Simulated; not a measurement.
C$_{3}$H$_{15}$Al$_{3}$O$_{3}$ ((H2Al-mu-OMe)3)

The calculation's input:

```
crystal:
  periodic: [false, false, false]
  atoms:
    - {symbol: Al, position_ang: [-1.216773, -1.433985, 0.164046]}
    - {symbol: H, position_ang: [-1.822620, -2.382351, 1.303282]}
    - {symbol: H, position_ang: [-1.666134, -1.481983, -1.370480]}
    - {symbol: O, position_ang: [0.652419, -1.537327, 0.249016]}
    - {symbol: C, position_ang: [1.288916, -2.131186, 1.405010]}
    - {symbol: Al, position_ang: [1.745568, -0.747363, -1.073439]}
    - {symbol: H, position_ang: [3.238384, -0.791474, -0.502103]}
    - {symbol: H, position_ang: [1.348384, -1.256429, -2.536348]}
    - {symbol: O, position_ang: [0.972956, 0.963155, -0.889841]}
    - {symbol: C, position_ang: [0.843052, 1.795425, -2.057465]}
    - {symbol: Al, position_ang: [0.178661, 1.447352, 0.740135]}
    - {symbol: H, position_ang: [1.156967, 0.962077, 1.908178]}
    - {symbol: H, position_ang: [-0.351796, 2.953401, 0.586322]}
    - {symbol: O, position_ang: [-1.357270, 0.366102, 0.708960]}
    - {symbol: C, position_ang: [-2.682733, 0.909836, 0.815321]}
    - {symbol: H, position_ang: [0.511283, -2.588039, 2.048303]}
    - {symbol: H, position_ang: [2.000360, -2.917083, 1.082362]}
    - {symbol: H, position_ang: [1.829996, -1.352064, 1.978775]}
    - {symbol: H, position_ang: [1.839514, 2.165554, -2.377493]}
    - {symbol: H, position_ang: [0.385056, 1.218438, -2.887060]}
    - {symbol: H, position_ang: [0.202767, 2.667637, -1.817411]}
    - {symbol: H, position_ang: [-2.629352, 2.016317, 0.855264]}
    - {symbol: H, position_ang: [-3.177962, 0.536281, 1.735822]}
    - {symbol: H, position_ang: [-3.289634, 0.617688, -0.069156]}
basis:
  gaussian: {orbitals: def2-TZVP, initial_orbitals: start.molden}
hamiltonian: {xc: pbe0, dispersion: d4}
scf: {omitted_lower_state_checks: [starts]}
output: {orbitals: {seedname: orbitals}}
```

Run with:

```sh
dft run in.yaml --threads 4 --pin off --events-out ev --progress --plain --max-ram 6963MiB
```

Geometry: PBE-D4/def2-SVP.

Level of theory: RKS PBE0-D4/def2-TZVP.

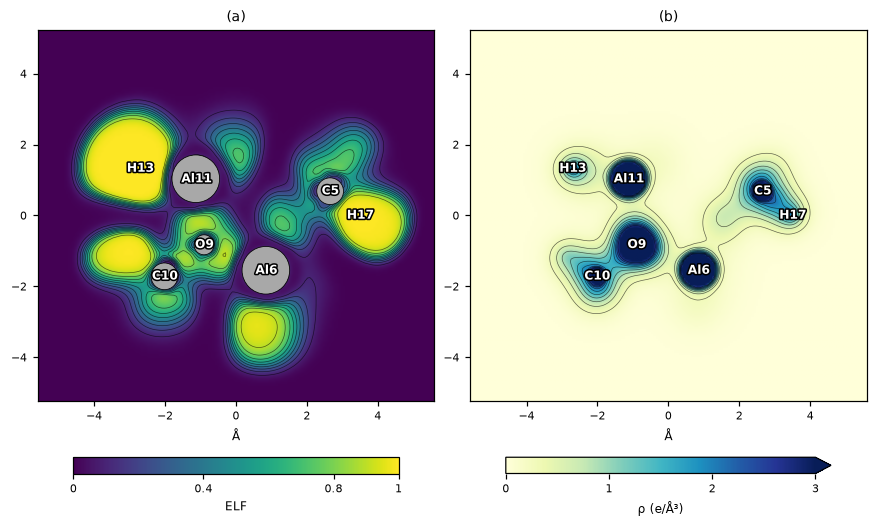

Figure 1. (a) electron localisation function; (b) electron density on the plane of atoms Al6, O9 and Al11. Grey discs cover the atomic cores in the ELF map.

Q: Interpret the plot.

A:
- The plane passes through C, Al, O and H nuclei.
- C–O (1.44 Å): the density is about 1.9 e/Å³ at the midpoint, with its minimum of 1.6 e/Å³ about 0.5 Å from C; the ELF peaks at about 0.85 between the atoms: a shared but strongly polarised pair.
- Al–O (1.89 Å): the density is about 0.59 e/Å³ at the midpoint; the ELF peaks at about 0.90 in the valence shell of O, 0.6 Å from its nucleus, and is about 0.50 at the midpoint.
- C–H (1.11 Å): the density is about 2 e/Å³ at the midpoint; the ELF climbs to about 1 towards the hydrogen, as it does in any bond to H (an ordinary covalent bond to hydrogen).
- Al–H (1.60 Å): the density is about 0.54 e/Å³ at the midpoint; the ELF climbs to about 1 towards the hydrogen.

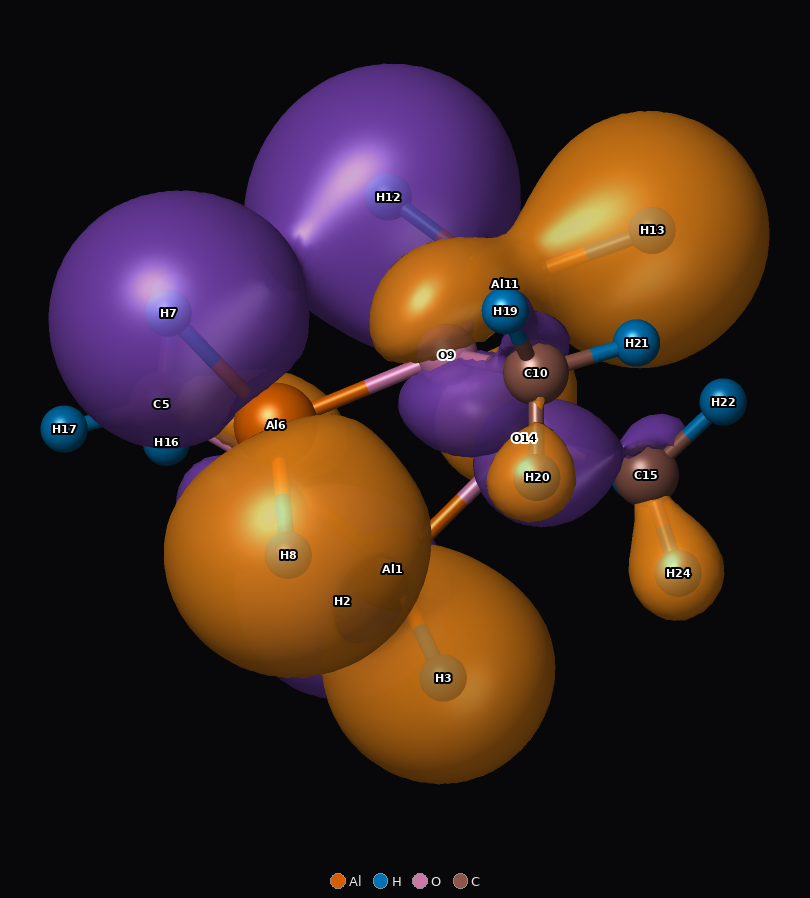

Figure 2. The HOMO−1 at ±0.05 Å⁻³ᐟ² (orange and purple are the two phases), seen from one side.

Q: Describe this orbital and give its energy.

A: By Hirshfeld shares it lies mainly on H12 (about 15 %), Al11 (about 15 %), Al6 (about 10 %), H8 (about 10 %), H7 (about 10 %) and H13 (about 10 %). Its energy is −8.02 eV.

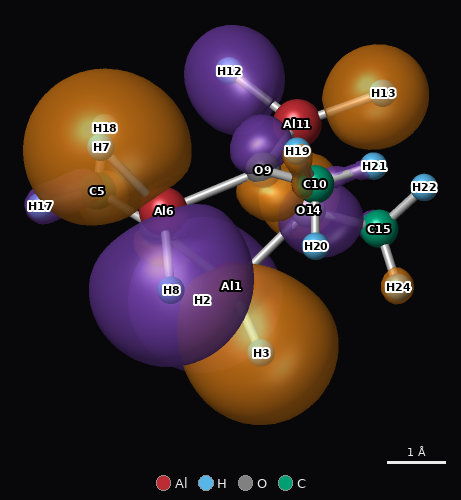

Figure 3. The HOMO at ±0.05 Å⁻³ᐟ² (orange and purple are the two phases), seen from one side.

Q: What is the character of this orbital?

A: It lies mainly on Al6 (about 15 %), H8 (about 15 %), H7 (about 15 %), Al1 (about 10 %), H3 (about 10 %) and H2 (about 10 %). Its energy is −7.73 eV.

Timing: the PBE0-D4/def2-TZVP single point behind this (24 atoms in its input) took 12 s (wall time) on 4 threads of Arm Neoverse V2. The host was shared with other jobs. The program was a development build.
